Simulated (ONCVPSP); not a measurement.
**Arsenic: generating and testing an ONCV potential**

Task: generate the file, and judge it by its errors in other configurations, its logarithmic derivatives, its ghosts and its cutoff.

Method: ONCVPSP 4.0.1.1 (patched build), PBE, scalar-relativistic.

## Step 1: The atom and the settings

The settings as typed:

| Property | Result |
| --- | --- |
| element | arsenic (As, Z = 33) |
| type | optimised norm-conserving Vanderbilt (ONCV) |
| frozen core | [Ne] |
| valence charge | 23 |
| reference configuration | 3s2 3p6 3d10 4s2 4p3 |
| partial waves | 3s+4s: rc 1.10 bohr, ncon 5, nbas 10, qcut 14.1 1/bohr, 2 projectors; 3p+4p: rc 0.95 bohr, ncon 3, nbas 6, qcut 18.3 1/bohr, 2 projectors; 3d: rc 1.00 bohr, ncon 5, nbas 10, qcut 16 1/bohr, 2 projectors, debl 3.6 Ha |
| local potential | polynomial inside 0.60 bohr (lpopt 5, dvloc0 3 Ha) |
| core correction | Teter function, fcfact 3, rcfact 1.35 |

An earlier all-electron run gives the scale for the radii.

All-electron outer shells of the reference configuration (PBE, scalar-relativistic, ld1.x):

```
shell  level (eV)  outermost node (bohr)  outermost maximum (bohr)
   2s    -1486.76                   0.06                      0.17
   2p    -1303.65                      –                      0.14
   3s     -190.31                   0.25                      0.52
   3p     -133.68                   0.22                      0.52
   3d      -40.65                      –                      0.47
   4s      -14.49                   0.73                      1.61
   4p       -5.19                   0.78                      2.00
```

## Step 2: The generation run

Input file As.dat:

```
# ATOM AND REFERENCE CONFIGURATION
# atsym  z   nc   nv     iexc    psfile
  As 33.00    3    5        4      upf
#
#   n    l    f
    1    0    2.00
    2    0    2.00
    2    1    6.00
    3    0    2.00
    3    1    6.00
    3    2   10.00
    4    0    2.00
    4    1    3.00
#
# PSEUDOPOTENTIAL AND OPTIMIZATION
# lmax
    2
#
#   l,   rc,      ep,       ncon, nbas, qcut
    0    1.10    0.00    5   10   14.10
    1    0.95    0.00    3    6   18.30
    2    1.00    0.00    5   10   16.00
#
# LOCAL POTENTIAL
# lloc, lpopt,  rc(5),   dvloc0
    4    5    0.60    3.00
#
# VANDERBILT-KLEINMAN-BYLANDER PROJECTORs
# l, nproj, debl
    0    2    2.10
    1    2    3.60
    2    2    3.60
#
# MODEL CORE CHARGE
# icmod, fcfact, rcfact
    3    3.00    1.35
#
# LOG DERIVATIVE ANALYSIS
# epsh1, epsh2, depsh
   -8.00    5.00    0.04
#
# OUTPUT GRID
# rlmax, drl
    6.00    0.01
#
# TEST CONFIGURATIONS
# ncnf
    4
# nvcnf
#   n    l    f
    5
    3    0    2.00
    3    1    6.00
    3    2   10.00
    4    0    2.00
    4    1    2.00
#
    5
    3    0    2.00
    3    1    6.00
    3    2   10.00
    4    0    2.00
    4    1    1.00
#
    5
    3    0    2.00
    3    1    6.00
    3    2   10.00
    4    0    2.00
    4    1    0.00
#
    5
    3    0    2.00
    3    1    6.00
    3    2    9.00
    4    0    2.00
    4    1    4.00
#
```

Command:

```
oncvpsp.x < As.dat > As.out
```

What the program wrote to As.out (without the consistency checks and plot data):

```text
ONCVPSP  (Optimized Norm-Conservinng Vanderbilt PSeudopotential)
scalar-relativistic version 4.0.1.1, modified

#   n    l    f        energy (Ha)
    1    0    2.00    -4.3068475E+02
    2    0    2.00    -5.4637418E+01
    2    1    6.00    -4.7908348E+01
    3    0    2.00    -6.9936029E+00
    3    1    6.00    -4.9125576E+00
    3    2   10.00    -1.4936966E+00
    4    0    2.00    -5.3265325E-01
    4    1    3.00    -1.9091332E-01

Reference configufation results
  iterations    23
  all-electron total energy (Ha)   -2.26080651D+03

Begin loop to  construct optimized pseudo wave functions
and semi-local pseudopoentials for all angular momenta

Calculating optimized projector #   1

 for l=   0

    Fraction of norm inside rc  0.973083
    Optimizing pswf for qcut=  14.08 a_B^-1,  ecut=  99.19 Ha
    Residual kinetic energy error=  2.14D-07 Ha

    Energy error per electron        Cutoff
         Ha          eV             Ha
         0.01000     0.27211       49.92
         0.00100     0.02721       65.02
         0.00010     0.00272       76.78
         0.00001     0.00027       86.21

Calculating optimized projector #   2

 for l=   0

    Fraction of norm inside rc  0.087325
    Optimizing pswf for qcut=  14.08 a_B^-1,  ecut=  99.19 Ha
    Residual kinetic energy error=  1.79D-07 Ha

    Energy error per electron        Cutoff
         Ha          eV             Ha
         0.01000     0.27211       38.30
         0.00100     0.02721       58.59
         0.00010     0.00272       72.99
         0.00001     0.00027       84.31

Calculating optimized projector #   1

 for l=   1

    Fraction of norm inside rc  0.903051
    Optimizing pswf for qcut=  18.29 a_B^-1,  ecut= 167.29 Ha
    Residual kinetic energy error=  1.07D-08 Ha

    Energy error per electron        Cutoff
         Ha          eV             Ha
         0.01000     0.27211       52.97
         0.00100     0.02721       66.10
         0.00010     0.00272       77.05
         0.00001     0.00027       85.75

Calculating optimized projector #   2

 for l=   1

    Fraction of norm inside rc  0.027279
    Optimizing pswf for qcut=  18.29 a_B^-1,  ecut= 167.29 Ha
    Residual kinetic energy error=  3.07D-10 Ha

    Energy error per electron        Cutoff
         Ha          eV             Ha
         0.01000     0.27211       37.22
         0.00100     0.02721       52.08
         0.00010     0.00272       64.59
         0.00001     0.00027       74.86

   Wellstate for l =  2  n =  5
     eigenvalue =   2.1063
     asymptotic potential =   2.6063
     half-point radius =  3.1323

Calculating optimized projector #   1

 for l=   2

    Fraction of norm inside rc  0.846612
    Optimizing pswf for qcut=  16.00 a_B^-1,  ecut= 128.00 Ha
    Residual kinetic energy error=  2.85D-05 Ha

    Energy error per electron        Cutoff
         Ha          eV             Ha
         0.01000     0.27211       94.91
         0.00100     0.02721      109.43
         0.00010     0.00272      121.04
         0.00001     0.00027      217.20

Calculating optimized projector #   2

 for l=   2

    Fraction of norm inside rc  0.042693
    Optimizing pswf for qcut=  16.00 a_B^-1,  ecut= 128.00 Ha
    Residual kinetic energy error=  1.81D-05 Ha

    Energy error per electron        Cutoff
         Ha          eV             Ha
         0.01000     0.27211       83.72
         0.00100     0.02721      103.28
         0.00010     0.00272      117.95
         0.00001     0.00027      145.20

Construct Vanderbilt / Kleinmman-Bylander projectors

B matrix Hermiticity error, ll=   0
   1   2    1.3080E-03

  Orthonormal projector coefficients  2.9131E+01  4.2193E+00

B matrix Hermiticity error, ll=   1
   1   2    6.7556E-04

  Orthonormal projector coefficients  1.2719E+01  1.9612E+00

B matrix Hermiticity error, ll=   2
   1   2   -5.0323E-04

  Orthonormal projector coefficients -1.2849E+01 -4.7135E+00

Model core correction analysis
  based on d2Exc/dn_idn_j

d2excae - all-electron derivatives

   -4.789461D-02   -4.498544D-02   -3.667713D-02   -3.087581D-03
   -1.536763D-03
   -4.498557D-02   -4.389239D-02   -3.629966D-02   -3.513911D-03
   -1.737064D-03
   -3.667743D-02   -3.629983D-02   -3.593891D-02   -5.796840D-03
   -2.811461D-03
   -3.087456D-03   -3.513734D-03   -5.796507D-03   -3.124703D-02
   -2.436467D-02
   -1.536754D-03   -1.737038D-03   -2.811369D-03   -2.436428D-02
   -2.496708D-02

d2excps - pseudofunction derivatives with no core correction

   -5.229519D-02   -4.604751D-02   -4.002719D-02   -3.813507D-03
   -1.755212D-03
   -4.604823D-02   -4.435688D-02   -4.017333D-02   -3.719676D-03
   -1.829745D-03
   -4.002770D-02   -4.017340D-02   -3.806185D-02   -5.888800D-03
   -2.931801D-03
   -3.813069D-03   -3.719505D-03   -5.888468D-03   -3.132172D-02
   -2.438191D-02
   -1.755247D-03   -1.829721D-03   -2.931712D-03   -2.438152D-02
   -2.497292D-02

rms 2nd derivative error    1.790028E-03

rmatch, rhocmatch    0.2932  145.7040

Teter function model core charge with specified parameters

d2excps - pseudofunction derivatives with core correction

   -4.408543D-02   -4.277216D-02   -3.884257D-02   -2.993342D-03
   -1.548966D-03
   -4.277216D-02   -4.238281D-02   -3.919301D-02   -3.396277D-03
   -1.707746D-03
   -3.884260D-02   -3.919305D-02   -3.739722D-02   -5.773074D-03
   -2.872102D-03
   -2.993202D-03   -3.396093D-03   -5.772743D-03   -3.124033D-02
   -2.436182D-02
   -1.548948D-03   -1.707717D-03   -2.872013D-03   -2.436143D-02
   -2.496553D-02

rms 2nd derivative error    1.481735E-03

Pseudoatom total energy -328.339351

Diagnostic tests using Vanderbilt-Kleinman-Bylander pseudopotentials
  1 or more projectors used as specified by nproj input data

   l    rcore       rmatch      e in        delta e   norm test  slope test

   0   1.1063078   1.1398977  -6.9936029   0.0000216   1.0003392   1.0003010
   0   1.1063078   1.1398977  -0.5326533   0.0000149   1.0000607   1.0000439

   1   0.9526348   0.9815589  -4.9125576   0.0000172   1.0002824   1.0003077
   1   0.9526348   0.9815589  -0.1909133   0.0000248   1.0001596   1.0001225

   2   1.0053292   1.0358531  -1.4936966  -0.0000245   1.0002241   1.0002563
   2   1.0053292   1.0358531   2.1063034   0.0000793   1.0004466   1.0004466

 Testing for bound ghosts
   n   l    E NL Schr. Eq   E Basis Diag.   E Cutoff

   1   0       -6.993581       -6.993580    367.56
   2   0       -0.532638       -0.440069    367.56

   2   1       -4.912540       -4.912505    171.61
   3   1       -0.190889        0.214667    171.61

   3   2       -1.493721       -1.492712    548.96

 Testing for highly-localized positive-energy ghosts
       l    <radius>/rc     E Basis Diag.   E Cutoff

Test configuration 0

   n   l     f        eae           eps        diff
   1   0  2.0000 -430.68474654
   2   0  2.0000  -54.63741766
   2   1  6.0000  -47.90834793
   3   0  2.0000   -6.99360286   -6.99358124    2.16D-05
   3   1  6.0000   -4.91255763   -4.91254040    1.72D-05
   3   2 10.0000   -1.49369658   -1.49372112   -2.45D-05
   4   0  2.0000   -0.53265325   -0.53263837    1.49D-05
   4   1  3.0000   -0.19091332   -0.19088850    2.48D-05

    Total energies and differences
      AE_ref= -2.26080651D+03  AE_tst= -2.26080651D+03  dif=  0.00D+00
      PS_ref= -3.28339351D+02  PS_tst= -3.28339351D+02  dif= -5.51D-12
      PSP excitation error=  5.51D-12

Test configuration 1

   n   l     f        eae           eps        diff
   1   0  2.0000 -431.04793338
   2   0  2.0000  -54.99773572
   2   1  6.0000  -48.26903610
   3   0  2.0000   -7.35274464   -7.35275725   -1.26D-05
   3   1  6.0000   -5.27167127   -5.27163328    3.80D-05
   3   2 10.0000   -1.85213267   -1.85217593   -4.33D-05
   4   0  2.0000   -0.85830378   -0.85827787    2.59D-05
   4   1  2.0000   -0.49022998   -0.49018834    4.16D-05

    Total energies and differences
      AE_ref= -2.26080651D+03  AE_tst= -2.26047028D+03  dif=  3.36D-01
      PS_ref= -3.28339351D+02  PS_tst= -3.28003107D+02  dif=  3.36D-01
      PSP excitation error= -1.56D-05

Test configuration 2

   n   l     f        eae           eps        diff
   1   0  2.0000 -431.48242963
   2   0  2.0000  -55.42607330
   2   1  6.0000  -48.69813149
   3   0  2.0000   -7.77848885   -7.77864828   -1.59D-04
   3   1  6.0000   -5.69728781   -5.69725601    3.18D-05
   3   2 10.0000   -2.27619489   -2.27630736   -1.12D-04
   4   0  2.0000   -1.22918273   -1.22915194    3.08D-05
   4   1  1.0000   -0.83306953   -0.83300884    6.07D-05

    Total energies and differences
      AE_ref= -2.26080651D+03  AE_tst= -2.25981179D+03  dif=  9.95D-01
      PS_ref= -3.28339351D+02  PS_tst= -3.27344574D+02  dif=  9.95D-01
      PSP excitation error= -6.08D-05

Test configuration 3

   n   l     f        eae           eps        diff
   1   0  2.0000 -431.97662462
   2   0  2.0000  -55.91023323
   2   1  6.0000  -49.18349980
   3   0  2.0000   -8.25834629   -8.25879322   -4.47D-04
   3   1  6.0000   -6.17686237   -6.17687406   -1.17D-05
   3   2 10.0000   -2.75313011   -2.75337690   -2.47D-04
   4   0  2.0000   -1.63281311   -1.63278564    2.75D-05

    Total energies and differences
      AE_ref= -2.26080651D+03  AE_tst= -2.25879371D+03  dif=  2.01D+00
      PS_ref= -3.28339351D+02  PS_tst= -3.26326417D+02  dif=  2.01D+00
      PSP excitation error= -1.36D-04

Test configuration 4

   n   l     f        eae           eps        diff
   1   0  2.0000 -431.15682175
   2   0  2.0000  -55.15990290
   2   1  6.0000  -48.42674907
   3   0  2.0000   -7.41225881   -7.41397526   -1.72D-03
   3   1  6.0000   -5.32234144   -5.32204000    3.01D-04
   3   2  9.0000   -1.88608303   -1.87833131    7.75D-03
   4   0  2.0000   -0.61563689   -0.61582930   -1.92D-04
   4   1  4.0000   -0.23755799   -0.23752552    3.25D-05

    Total energies and differences
      AE_ref= -2.26080651D+03  AE_tst= -2.25933293D+03  dif=  1.47D+00
      PS_ref= -3.28339351D+02  PS_tst= -3.26868862D+02  dif=  1.47D+00
      PSP excitation error=  3.09D-03
```

Wall time 6.2 s (1 thread of Neoverse-N1, shared host).

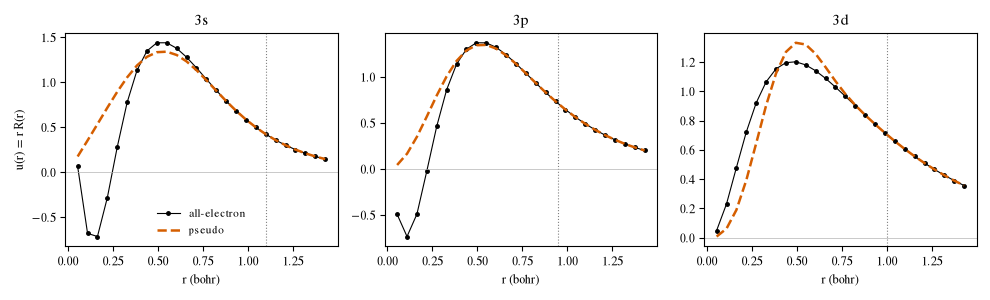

All-electron and pseudo partial waves (3s, 3p, 3d), with the matching radii dotted. The curves join 26 sampled radii, too few to resolve the innermost nodes.

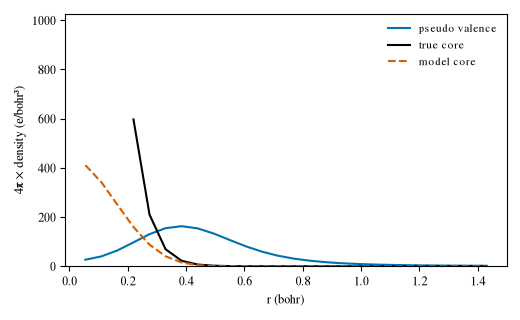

Valence density, true core and model core. The true core is left out near the nucleus, where the program caps it.

## Step 3: Transferability, from the output's test configurations

Energies count from the reference configuration 3s2 3p6 3d10 4s2 4p3; the error is all-electron less pseudo.

```tsv
valence configuration	charge	ΔE all-electron (eV)	error AE − PS (meV)
3s2 3p6 3d10 4s2 4p2	+1	9.149	-0.4
3s2 3p6 3d10 4s2 4p1	+2	27.068	-1.7
3s2 3p6 3d10 4s2 4p0	+3	54.771	-3.7
3s2 3p6 3d9 4s2 4p4	0	40.098	+84
```

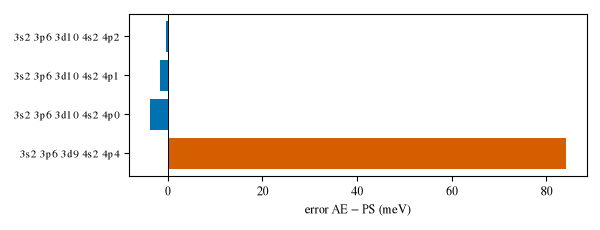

Error of the potential in each test configuration.

## Step 4: Logarithmic derivatives

Taken from the files of the generation run. The phase is arctan(r·R′/R) of the radial function R, unwrapped, with energies in Ha. A pole is an energy at which the radial function vanishes at the test radius. The pseudo phase is shifted by a multiple of π to meet the all-electron one at the reference energy. Levels narrower than the energy grid can be missing from the poles. The last column is the largest difference on the grid between −0.5 and +0.5 Ha.

| channel | radius (bohr) | reference (Ha) | poles AE | poles PS | window around the reference with phases within 0.05 rad (Ha) | largest difference near zero (rad) |
| --- | --- | --- | --- | --- | --- | --- |
| s | 1.12 | -0.53 | -6.46 | -6.46 | the whole range | 0.000 |
| p | 0.96 | -0.19 | -3.33 | -3.33 | the whole range | 0.000 |
| d | 1.02 | -1.49 | -0.22 | -0.22 | the whole range | 0.000 |

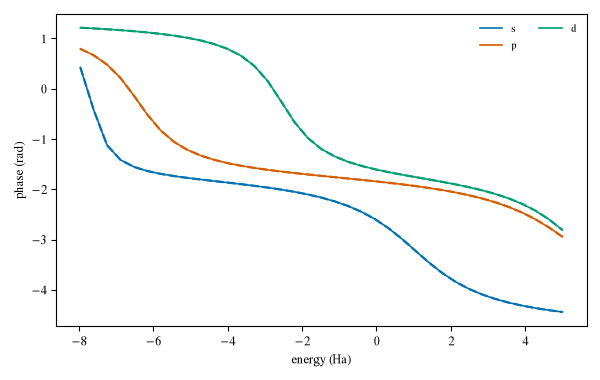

All-electron (solid) and pseudo (dashed) phases against energy.

## Step 5: Plane-wave cutoff and ghosts

From the same output: the cutoffs (Ha) at which the residual kinetic energy of the hardest occupied pseudo-wave falls to 1 and 0.1 mHa per electron are 109 Ha and 121 Ha.

The program's own ghost test: no bound ghost flagged; no localised positive-energy state flagged.

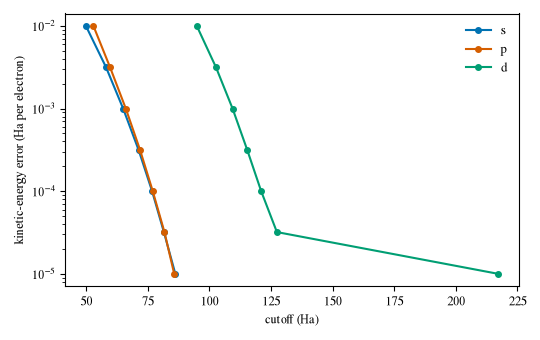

Convergence profile of the first projector's wave in each channel.

## Step 6: What came out

| quantity | value |
| --- | --- |
| cutoffs for 1 and 0.1 mHa per electron, occupied waves | 109 Ha and 121 Ha |
| bound ghosts | none found |
| GHOST(+) flags | none at low energy |
| largest test error (AE − PS) | +84 meV, for 3s2 3p6 3d9 4s2 4p4 |
| largest phase difference near zero energy, channels read | 0.000 rad |
| rms error of d²Exc/dn², without and with the model core | 1.79 and 1.48 mHa |

What this shows: The worst unpolarised test, 3s2 3p6 3d9 4s2 4p4, is off by 84 meV on 40.1 eV; by total energies transferability rates as fair. By its cutoff, 109 Ha for the looser tolerance, it is very hard. At the looser tolerance the 3d wave is the slowest; 3p needs 66 Ha. It is free of bound ghosts as far as tested. Near zero energy the phases of the channels with partial waves agree within 0.001 rad. All of this concerns the isolated atom, not yet a solid.
